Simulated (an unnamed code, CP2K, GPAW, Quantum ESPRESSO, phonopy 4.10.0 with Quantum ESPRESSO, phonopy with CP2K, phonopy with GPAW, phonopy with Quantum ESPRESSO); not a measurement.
## CaAgH3 (Pm-3m): zone-centre modes from displaced atoms

Is this structure of CaAgH3 (Pm-3m) stable at the zone centre, and do the programs agree?

Main program and level: Quantum ESPRESSO 7.5; DFT LDA, scalar-relativistic, plane waves, JTH PAW pseudopotentials (first level).

The structure was built from a prototype and need not be the compound's stable phase.

## 1. Set-up

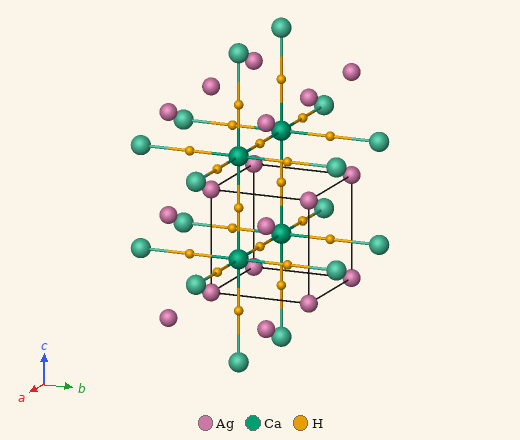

Start, viewed slightly off an axis; silver pink, calcium teal, hydrogen orange. 2×1×2 cells are drawn. Some periodic images of atoms are drawn too.

## 2. A probe with smearing

A cheap run with smearing and empty bands tells whether the crystal has a gap, which sets the smearing width and the k meshes later on.

This step: DFT LDA, scalar-relativistic, plane waves, PAW; PAW set soft_1 (unnamed code).

input.yaml reads:

```yaml
crystal:
  lattice:
    - [4.656, 0.0, 0.0]
    - [0.0, 4.656, 0.0]
    - [0.0, 0.0, 4.656]
  atoms:
    - { symbol: Ag, position: [0.0, 0.0, 0.0] }
    - { symbol: Ca, position: [0.5, 0.5, 0.5] }
    - { symbol: H, position: [0.5, 0.5, 0.0] }
    - { symbol: H, position: [0.5, 0.0, 0.5] }
    - { symbol: H, position: [0.0, 0.5, 0.5] }
kpoints:
  mp_grid: { grid: [4, 4, 4] }
hamiltonian:
  xc: lda
  pseudopotentials: { kind: paw, paw: { folder: soft_1 }, xc_functional: pbe }
scf:
  occupations: { method: gaussian, width: 0.1 }
output:
  forces: true
  stress: true
  eigenvalues: true
```

The run is started by

```bash
> dft run input.yaml --threads 4 --pin off --max-ram 9216MiB --backend cpu --events-out ev --progress --plain --runs-dir out
```

Numbers of over 12 decimals in the logs are rounded to 6 here.

The program printed:

```text
Engine: dft, aarch64-unknown-linux-gnu
Pseudopotentials: kind: paw
Pseudopotential: Ag, paw, valence charge 19, recommended cutoff 420 eV (normal), soft_1/Ag.paw
Pseudopotential: Ca, paw, valence charge 10, recommended cutoff 420 eV (normal), soft_1/Ca.paw
Pseudopotential: H, paw, valence charge 1, recommended cutoff 420 eV (normal), soft_1/H.paw
Functional definition: SPW92
  exchange = slater_x
  correlation = pw_c
Crystal: 5 atoms, lattice volume = 100.934 Å³
Basis set: ecut = 420 eV, 1935 PW (Γ)
Bands: 21, of which v1, the nominal top of the filled ones, is band 16 counted from 1 (15 counted from 0)
Symmetry: 48 space group operations
Space group: Pm-3m (ITA 221), of the structure as read, at distance tolerance 4.7e-5 Å
k-points: 10 of 64
Non-local potential: Ag, projectors of the file, l = 0: 3, l = 1: 2, l = 2: 2, l = 3: 1
Non-local potential: Ca, projectors of the file, l = 0: 3, l = 1: 2, l = 2: 2
[...]
--- Forces (eV/Å), atoms counted from 1 ---
  atom   1  Ag    -0.00000000     0.00000000     0.00000000
  atom   2  Ca     0.00000000     0.00000000     0.00000000
  atom   3  H      0.00000000    -0.00000000    -0.00000000
  atom   4  H      0.00000000    -0.00000000     0.00000000
  atom   5  H      0.00000000     0.00000000     0.00000000
  max |Σ_I F_I| component: 3.56e-29 eV/Å
--- Stress (GPa, compression-positive) ---
       -7.592647       0.000000       0.000000
       -0.000000      -7.592647       0.000000
        0.000000       0.000000      -7.592647
  P = ⅓ Tr σ = -7.5926 GPa (-75.926 kbar)
--- Band table (eV; the first three rows and the last of 10) ---
  k-point 0: bands = [... 12 lower, -0.9513, -0.9513, 1.3793, 1.3793, 4.6923, 6.7168, 6.7168, 6.7168, ... 1 higher]
  k-point 1: bands = [... 12 lower, -0.9713, -0.9480, 1.0759, 1.3572, 4.0150, 6.3725, 6.3725, 7.3932, ... 1 higher]
  k-point 2: bands = [... 12 lower, -0.9447, -0.5495, 0.1283, 1.3340, 4.0935, 6.1675, 6.1675, 7.0809, ... 1 higher]
  k-point 9: bands = [... 12 lower, -0.8858, 1.6975, 1.6975, 1.6975, 3.3156, 4.2660, 4.2660, 4.2660, ... 1 higher]
[key lines of the parts left out:]
SCF converged after 12 iterations
Free energy (F): -9274.928704 eV
Fermi energy:    1.871151 eV
```

Elapsed: 0.74 s, on 4 threads of Arm Neoverse V1, shared host; peak memory 0.32 GiB.

Worked out from the results:

```
pressure          : -7.593 GPa
volume per atom   : 20.19 Å³
gap on the k-mesh : 0.3474 eV
```

A gap of 0.35 eV opens on this mesh, so the crystal is taken as an insulator; the start stands at -7.6 GPa.

## 3. Relaxing the cell, Quantum ESPRESSO LDA

A level has its own equilibrium cell, which is sought here; levels that aren't relaxed below take the first one's cell. Plane waves with JTH PAW potentials: the basis doesn't move with the atoms and converges with the cutoff.

This step: DFT LDA, scalar-relativistic, plane waves, JTH PAW pseudopotentials (Quantum ESPRESSO 7.5).

relax.py reads:

```python
import os
import numpy as np
from ase.io import read, write
from ase.calculators.espresso import Espresso, EspressoProfile
from ase.constraints import FixSymmetry
from ase.optimize import BFGS
from ase.filters import FrechetCellFilter

def calculator(label):
    return Espresso(profile=EspressoProfile(command='mpirun -n 4 pw.x -nk 4', pseudo_dir=os.path.abspath('pseudo')), directory=label,
                    pseudopotentials={'Ag': 'Ag.upf', 'Ca': 'Ca.upf', 'H': 'H.upf'}, kpts=(6, 6, 6),
                    input_data=dict(ecutwfc=54.0, ecutrho=270.0, occupations='smearing', smearing='gaussian', degauss=0.002, conv_thr=1e-10,
                                    mixing_beta=0.7, electron_maxstep=200, tprnfor=True, tstress=True, disk_io='none'))

atoms = read('POSCAR')
atoms.set_constraint(FixSymmetry(atoms, symprec=1e-3))
atoms.calc = calculator('relax')
opt = BFGS(FrechetCellFilter(atoms), trajectory='relax.traj')
if not opt.run(fmax=0.002, steps=80):
    raise RuntimeError('relaxation not converged')
print('cell', atoms.cell.cellpar().round(4), 'volume per atom', round(atoms.get_volume() / len(atoms), 4))
```

POSCAR reads:

```
Ag Ca H 
 1.0000000000000000
     4.6559999999999997    0.0000000000000000    0.0000000000000000
     0.0000000000000000    4.6559999999999997    0.0000000000000000
     0.0000000000000000    0.0000000000000000    4.6559999999999997
 Ag  Ca  H  
   1   1   3
Direct
  0.0000000000000000  0.0000000000000000  0.0000000000000000
  0.5000000000000000  0.5000000000000000  0.5000000000000000
  0.5000000000000000  0.5000000000000000  0.0000000000000000
  0.5000000000000000  0.0000000000000000  0.5000000000000000
  0.0000000000000000  0.5000000000000000  0.5000000000000000
```

The run is started by

```bash
> python relax.py
```

The program printed:

```text
[clock times left out]
Step          Energy          fmax
BFGS:    0    -6516.581941        0.961563
BFGS:    1    -6516.621219        0.950876
BFGS:    2    -6517.137008        0.766577
BFGS:    3    -6517.527240        0.532123
BFGS:    4    -6517.763279        0.245652
BFGS:    5    -6517.810231        0.066776
BFGS:    6    -6517.813944        0.005169
BFGS:    7    -6517.813941        0.000142
cell [ 4.0065  4.0065  4.0065 90.     90.     90.    ] volume per atom 12.8623
```

Step by step:

| step | energy less that of the first step (eV) | volume (Å³) |
| --- | --- | --- |
| 1 | 0.0000 | 100.93 |
| 2 | -0.0393 | 100.11 |
| 3 | -0.5551 | 88.79 |
| 4 | -0.9453 | 78.75 |
| 5 | -1.1813 | 69.84 |
| 6 | -1.2283 | 63.01 |
| 7 | -1.2320 | 64.41 |
| 8 | -1.2320 | 64.31 |

| cell as run | before | after | change |
| --- | --- | --- | --- |
| a (Å) | 4.656 | 4.006 | -14.0 % |
| b (Å) | 4.656 | 4.006 | -14.0 % |
| c (Å) | 4.656 | 4.006 | -14.0 % |
| volume (Å³/atom) | 20.19 | 12.86 | -36.3 % |

Final coordinates:

```cif
data_structure
_symmetry_space_group_name_H-M 'P 1'
_symmetry_Int_Tables_number 1
_cell_length_a 4.0065
_cell_length_b 4.0065
_cell_length_c 4.0065
_cell_angle_alpha 90.000
_cell_angle_beta 90.000
_cell_angle_gamma 90.000
_cell_volume 64.31
loop_
_atom_site_label
_atom_site_type_symbol
_atom_site_fract_x
_atom_site_fract_y
_atom_site_fract_z
_atom_site_occupancy
Ag1 Ag 0.00000 0.00000 0.00000 1
Ca2 Ca 0.50000 0.50000 0.50000 1
H3 H 0.50000 0.50000 0.00000 1
H4 H 0.50000 0.00000 0.50000 1
H5 H 0.00000 0.50000 0.50000 1
```

Worked out from the results:

```
volume per atom : 12.86 Å³
```

The cutoff is raised for this step, since the stress converges more slowly than the forces and a low one would shrink the cell.

## 4. Displaced cells, Quantum ESPRESSO LDA (own cell)

At the zone centre all cells move alike, so single atoms of the unit cell are moved, by 0.02 Å along the few directions that symmetry leaves unlike.

forces.py reads:

```python
import os
import numpy as np
from ase.io import read, write
from ase.calculators.espresso import Espresso, EspressoProfile
from glob import glob

def calculator(label):
    return Espresso(profile=EspressoProfile(command='mpirun -n 4 pw.x -nk 4', pseudo_dir=os.path.abspath('pseudo')), directory=label,
                    pseudopotentials={'Ag': 'Ag.upf', 'Ca': 'Ca.upf', 'H': 'H.upf'}, kpts=(6, 6, 6),
                    input_data=dict(ecutwfc=40.0, ecutrho=200.0, occupations='smearing', smearing='gaussian', degauss=0.002, conv_thr=1e-10,
                                    mixing_beta=0.7, electron_maxstep=200, tprnfor=True, tstress=False, disk_io='none'))

forces = []
for name in sorted(glob('POSCAR-*')):
    atoms = read(name, format='vasp')
    atoms.calc = calculator(name.replace('POSCAR', 'disp'))
    forces.append(atoms.get_forces())
    print(name, 'energy', round(atoms.get_potential_energy(), 6), 'eV  largest force', round(float(abs(forces[-1]).max()), 5), 'eV/A', flush=True)
np.save('forces.npy', np.array(forces))
```

POSCAR reads:

```
Ag Ca H 
 1.0000000000000000
     4.0064813999999984    0.0000000000000000    0.0000000000000000
     0.0000000000000000    4.0064813999999984    0.0000000000000000
     0.0000000000000000    0.0000000000000000    4.0064813999999984
 Ag  Ca  H  
   1   1   3
Direct
  0.0000000000000000  0.0000000000000000  0.0000000000000000
  0.5000000000000000  0.5000000000000000  0.5000000000000000
  0.5000000000000000  0.5000000000000000  0.0000000000000000
  0.5000000000000000  0.0000000000000000  0.5000000000000000
  0.0000000000000000  0.5000000000000000  0.5000000000000000
```

displace.py reads:

```python
import phonopy
from phonopy.interface.calculator import read_crystal_structure, write_supercells_with_displacements

cell, info = read_crystal_structure('POSCAR', interface_mode='vasp')
ph = phonopy.Phonopy(cell, supercell_matrix=[1, 1, 1], primitive_matrix='P')
ph.generate_displacements(distance=0.02)
write_supercells_with_displacements('vasp', ph.supercell, ph.supercells_with_displacements)
ph.save('phonopy_disp.yaml')
print(len(ph.supercells_with_displacements), 'displaced supercells of', len(ph.supercell), 'atoms')
```

The run is started by

```bash
> python displace.py
> python forces.py
```

The program printed:

```text
POSCAR-001 energy -6517.79638 eV  largest force 0.02662 eV/A
POSCAR-002 energy -6517.793919 eV  largest force 0.22003 eV/A
POSCAR-003 energy -6517.795206 eV  largest force 0.14892 eV/A
```

The largest force components lie between 0.027 and 0.22 eV/Å. The forces are taken at 40 Ry, well under the cutoff of the relaxation, so they carry a larger basis error.

## 5. From forces to phonons, Quantum ESPRESSO LDA (own cell)

Forces over shifts give the constants, symmetry fills in the rest, and the drift of the forces is removed so that the acoustic modes vanish at Γ.

phonons.py reads:

```python
import numpy as np
import phonopy

ph = phonopy.load('phonopy_disp.yaml', produce_fc=False, is_nac=False)
f = np.load('forces.npy')
ph.forces = f - f.mean(axis=1, keepdims=True)
ph.produce_force_constants()
ph.symmetrize_force_constants()
ph.run_qpoints([[0, 0, 0]])
print('THz', np.round(ph.qpoints.frequencies[0], 3))
ph.set_irreps([0, 0, 0], degeneracy_tolerance=0.05)
ph.show_irreps()
```

The run is started by

```bash
> python phonons.py
```

The program printed:

```text
THz [-18.683 -18.683 -18.683 -18.305 -18.305 -18.305  -0.      0.      0.
   3.26    3.26    3.26   51.122  51.122  51.122]

-------------------------------
  Irreducible representations
-------------------------------
q-point: [0. 0. 0.]
Point group: m-3m
Point group at q-point: m-3m

Original rotation matrices:

     1         2         3         4         5         6
 --------  --------  --------  --------  --------  --------
  1  0  0  -1  0  0   0 -1  0   0  1  0  -1  0  0   1  0  0
  0  1  0   0 -1  0   1  0  0  -1  0  0   0 -1  0   0  1  0
  0  0  1   0  0 -1   0  0  1   0  0 -1   0  0  1   0  0 -1

     7         8         9        10        11        12
 --------  --------  --------  --------  --------  --------
  0  1  0   0 -1  0   1  0  0  -1  0  0   0 -1  0   0  1  0
 -1  0  0   1  0  0   0 -1  0   0  1  0  -1  0  0   1  0  0
  0  0  1   0  0 -1   0  0 -1   0  0  1   0  0 -1   0  0  1

    13        14        15        16        17        18
 --------  --------  --------  --------  --------  --------
 -1  0  0   1  0  0   0  1  0   0 -1  0   0  0  1   0  0 -1
  0  1  0   0 -1  0   1  0  0  -1  0  0   1  0  0  -1  0  0
  0  0 -1   0  0  1   0  0 -1   0  0  1   0  1  0   0 -1  0

    19        20        21        22        23        24
 --------  --------  --------  --------  --------  --------
  0  0  1   0  0 -1   0  0  1   0  0 -1   0  0  1   0  0 -1
  0 -1  0   0  1  0  -1  0  0   1  0  0   0  1  0   0 -1  0
  1  0  0  -1  0  0   0 -1  0   0  1  0  -1  0  0   1  0  0

    25        26        27        28        29        30
 --------  --------  --------  --------  --------  --------
  0  0 -1   0  0  1   0  0 -1   0  0  1   0  0 -1   0  0  1
  1  0  0  -1  0  0   0 -1  0   0  1  0  -1  0  0   1  0  0
  0 -1  0   0  1  0  -1  0  0   1  0  0   0  1  0   0 -1  0

    31        32        33        34        35        36
 --------  --------  --------  --------  --------  --------
  0  0 -1   0  0  1   0  1  0   0 -1  0   1  0  0  -1  0  0
[...]
37        38        39        40        41        42
 --------  --------  --------  --------  --------  --------
[...]
43        44        45        46        47        48
 --------  --------  --------  --------  --------  --------
[...]
Transformation matrix:

 1.000  0.000  0.000
 0.000  1.000  0.000
 0.000  0.000  1.000

Rotation matrices after transformation matrix:

     E         i        C4        S4       C4^2       sgh
 --------  --------  --------  --------  --------  --------
[...]
C4        S4       C4^2       sgh       C2        sgd
 --------  --------  --------  --------  --------  --------
[...]
C4^2       sgh       C2        sgd       C3        S6
 --------  --------  --------  --------  --------  --------
[...]
C2        sgd       C3        S6        C4        S4
 --------  --------  --------  --------  --------  --------
[...]
C3        S6        C2        sgd       C3        S6
 --------  --------  --------  --------  --------  --------
[...]
C4        S4        C3        S6        C4        S4
 --------  --------  --------  --------  --------  --------
[...]
0  1  0   0 -1  0   0  0  1   0  0 -1   0  0  1   0  0 -1
  1  0  0  -1  0  0   1  0  0  -1  0  0   0 -1  0   0  1  0

    C3        S6        C2        sgd       C3        S6
 --------  --------  --------  --------  --------  --------
  0 -1  0   0  1  0  -1  0  0   1  0  0   0 -1  0   0  1  0
  0  0  1   0  0 -1   0  0  1   0  0 -1   0  0 -1   0  0  1
 -1  0  0   1  0  0   0  1  0   0 -1  0   1  0  0  -1  0  0

    C2        sgd       C3        S6        C4        S4
 --------  --------  --------  --------  --------  --------
 -1  0  0   1  0  0   0  1  0   0 -1  0   1  0  0  -1  0  0
  0  0 -1   0  0  1   0  0 -1   0  0  1   0  0 -1   0  0  1
  0 -1  0   0  1  0  -1  0  0   1  0  0   0  1  0   0 -1  0

Character table:

  1 ( -18.683): T2u
    ( 3,   0.0) ( 3, 180.0) ( 1, 180.0) ( 1,   0.0) ( 1, 180.0) ( 1,   0.0)
    ( 1, 180.0) ( 1,   0.0) ( 1, 180.0) ( 1,   0.0) ( 1,   0.0) ( 1, 180.0)
    ( 1, 180.0) ( 1,   0.0) ( 1,   0.0) ( 1, 180.0) ( 0,   0.0) ( 0,   0.0)
    ( 1,   0.0) ( 1, 180.0) ( 0,   0.0) ( 0,   0.0) ( 1, 180.0) ( 1,   0.0)
    ( 0,   0.0) ( 0,   0.0) ( 1,   0.0) ( 1, 180.0) ( 0,   0.0) ( 0,   0.0)
    ( 1, 180.0) ( 1,   0.0) ( 0,   0.0) ( 0,   0.0) ( 1, 180.0) ( 1,   0.0)
    ( 0,   0.0) ( 0,   0.0) ( 1,   0.0) ( 1, 180.0) ( 0,   0.0) ( 0,   0.0)
    ( 1,   0.0) ( 1, 180.0) ( 0,   0.0) ( 0,   0.0) ( 1, 180.0) ( 1,   0.0)

  4 ( -18.305): T1u
    ( 3,   0.0) ( 3, 180.0) ( 1,   0.0) ( 1, 180.0) ( 1, 180.0) ( 1,   0.0)
    ( 1,   0.0) ( 1, 180.0) ( 1, 180.0) ( 1,   0.0) ( 1, 180.0) ( 1,   0.0)
    ( 1, 180.0) ( 1,   0.0) ( 1, 180.0) ( 1,   0.0) ( 0,   0.0) ( 0,   0.0)
    ( 1, 180.0) ( 1,   0.0) ( 0,   0.0) ( 0,   0.0) ( 1,   0.0) ( 1, 180.0)
    ( 0,   0.0) ( 0,   0.0) ( 1, 180.0) ( 1,   0.0) ( 0,   0.0) ( 0,   0.0)
    ( 1,   0.0) ( 1, 180.0) ( 0,   0.0) ( 0,   0.0) ( 1,   0.0) ( 1, 180.0)
    ( 0,   0.0) ( 0,   0.0) ( 1, 180.0) ( 1,   0.0) ( 0,   0.0) ( 0,   0.0)
    ( 1, 180.0) ( 1,   0.0) ( 0,   0.0) ( 0,   0.0) ( 1,   0.0) ( 1, 180.0)

  7 (  -0.000): T1u
[...]
10 (   3.260): T1u
[...]
13 (  51.122): T1u
    ( 3,   0.0) ( 3, 180.0) ( 1,   0.0) ( 1, 180.0) ( 1, 180.0) ( 1,   0.0)
    ( 1,   0.0) ( 1, 180.0) ( 1, 180.0) ( 1,   0.0) ( 1, 180.0) ( 1,   0.0)
    ( 1, 180.0) ( 1,   0.0) ( 1, 180.0) ( 1,   0.0) ( 0,   0.0) ( 0,   0.0)
    ( 1, 180.0) ( 1,   0.0) ( 0,   0.0) ( 0,   0.0) ( 1,   0.0) ( 1, 180.0)
    ( 0,   0.0) ( 0,   0.0) ( 1, 180.0) ( 1,   0.0) ( 0,   0.0) ( 0,   0.0)
    ( 1,   0.0) ( 1, 180.0) ( 0,   0.0) ( 0,   0.0) ( 1,   0.0) ( 1, 180.0)
    ( 0,   0.0) ( 0,   0.0) ( 1, 180.0) ( 1,   0.0) ( 0,   0.0) ( 0,   0.0)
    ( 1, 180.0) ( 1,   0.0) ( 0,   0.0) ( 0,   0.0) ( 1,   0.0) ( 1, 180.0)
```

Numbers from this step:

- highest optical zone-centre mode (no LO-TO term): 1705 cm⁻¹
- lowest optical zone-centre mode: -623.2 cm⁻¹

No LO-TO term; unit eigenvectors of the mass-weighted matrix. Modes at Γ, with each element's share of the kinetic energy (negative means imaginary):

| mode | frequency (cm⁻¹) | symmetry | Ag % | Ca % | H % |
| --- | --- | --- | --- | --- | --- |
| 1 | -623.2 | T2u | 0 | 0 | 100 |
| 2 | -623.2 | T2u | 0 | 0 | 100 |
| 3 | -623.2 | T2u | 0 | 0 | 100 |
| 4 | -610.6 | T1u | 2 | 0 | 98 |
| 5 | -610.6 | T1u | 2 | 0 | 98 |
| 6 | -610.6 | T1u | 2 | 0 | 98 |
| 7 | 0.0 | T1u | 71 | 27 | 2 |
| 8 | 0.0 | T1u | 71 | 27 | 2 |
| 9 | 0.0 | T1u | 71 | 27 | 2 |
| 10 | 108.8 | T1u | 27 | 71 | 2 |
| 11 | 108.8 | T1u | 27 | 71 | 2 |
| 12 | 108.8 | T1u | 27 | 71 | 2 |
| 13 | 1705.3 | T1u | 0 | 2 | 98 |
| 14 | 1705.3 | T1u | 0 | 2 | 98 |
| 15 | 1705.3 | T1u | 0 | 2 | 98 |

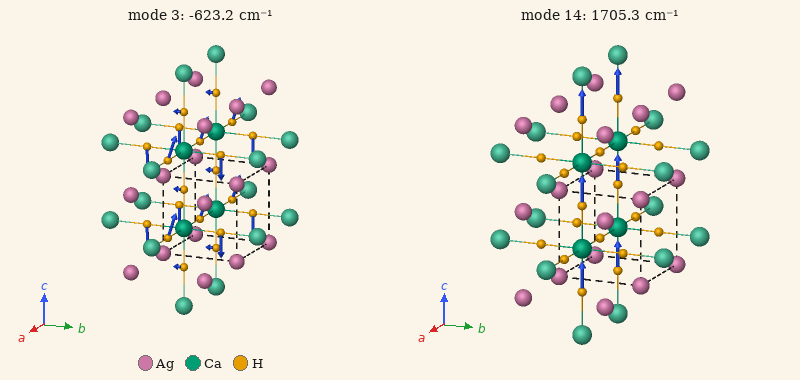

Displacement patterns of modes 3 and 14 at Γ; arrows are exaggerated. 2×1×2 cells are drawn. Some periodic images of atoms are drawn too.

The lowest optical mode at Γ is imaginary, 623i cm⁻¹.

## 6. Relaxing the cell, GPAW LDA

A level has its own equilibrium cell, which is sought here; levels that aren't relaxed below take the first one's cell. Plane waves don't move with the atoms and converge with the cutoff; the PAW setups add fixed atomic parts.

This step: DFT LDA, scalar-relativistic, plane waves, GPAW PAW setups (GPAW 26.7.0).

relax.py reads:

```python
import os
import numpy as np
from ase.io import read, write
from gpaw import GPAW, PW, FermiDirac
from ase.constraints import FixSymmetry
from ase.optimize import BFGS
from ase.filters import FrechetCellFilter

def calculator(label):
    return GPAW(mode=PW(850), xc='LDA', kpts={'size': (8, 8, 8), 'gamma': True}, occupations=FermiDirac(0.01),
                convergence={'forces': 1e-4, 'density': 1e-7}, maxiter=200, txt=label + '.txt')

atoms = read('POSCAR')
atoms.set_constraint(FixSymmetry(atoms, symprec=1e-3))
atoms.calc = calculator('relax')
opt = BFGS(FrechetCellFilter(atoms), trajectory='relax.traj')
if not opt.run(fmax=0.002, steps=80):
    raise RuntimeError('relaxation not converged')
print('cell', atoms.cell.cellpar().round(4), 'volume per atom', round(atoms.get_volume() / len(atoms), 4))
```

POSCAR is that of step 4.

The run is started by

```bash
> mpirun -n 4 gpaw python relax.py
```

The program printed:

```text
[clock times left out]
Step          Energy          fmax
BFGS:    0      -15.203313        0.026750
BFGS:    1      -15.203344        0.026016
BFGS:    2      -15.203912        0.000497
cell [ 4.0177  4.0177  4.0177 90.     90.     90.    ] volume per atom 12.9702
cell [ 4.0177  4.0177  4.0177 90.     90.     90.    ] volume per atom 12.9702
cell [ 4.0177  4.0177  4.0177 90.     90.     90.    ] volume per atom 12.9702
cell [ 4.0177  4.0177  4.0177 90.     90.     90.    ] volume per atom 12.9702
```

Relaxation path:

| step | energy less that of the first step (eV) | volume (Å³) |
| --- | --- | --- |
| 1 | 0.0000 | 64.31 |
| 2 | 0.0000 | 64.33 |
| 3 | -0.0006 | 64.85 |

| conventional cell, symmetrised | before | after | change |
| --- | --- | --- | --- |
| a (Å) | 4.006 | 4.018 | +0.3 % |
| b (Å) | 4.006 | 4.018 | +0.3 % |
| c (Å) | 4.006 | 4.018 | +0.3 % |
| volume (Å³/atom) | 12.86 | 12.97 | +0.8 % |

The relaxed structure:

```
CELL_PARAMETERS angstrom
4.01766 0.00000 0.00000
0.00000 4.01766 0.00000
0.00000 0.00000 4.01766
ATOMIC_POSITIONS crystal
Ag 0.00000 0.00000 0.00000
Ca 0.50000 0.50000 0.50000
H 0.50000 0.50000 0.00000
H 0.50000 0.00000 0.50000
H 0.00000 0.50000 0.50000
```

Numbers from this step:

| Property | Result |
| --- | --- |
| volume per atom | 12.97 Å³ |

Its volume is 0.8 % above that of the first level. The cutoff is raised for this step, since the stress converges more slowly than the forces and a low one would shrink the cell.

(Continued in part 2 of 2.)

[Host names and launcher messages were left out of these logs when they were recorded.]

[Logs are printed without paths, hosts, clocks, repeated set-up lines and the standing remarks that a program may print on its own settings, such as how far it seeks lower states.]

[Hosts, paths, dates, database ids (printed as entryN), source tags and the programs' standing remarks are cut or masked in the printed files.]
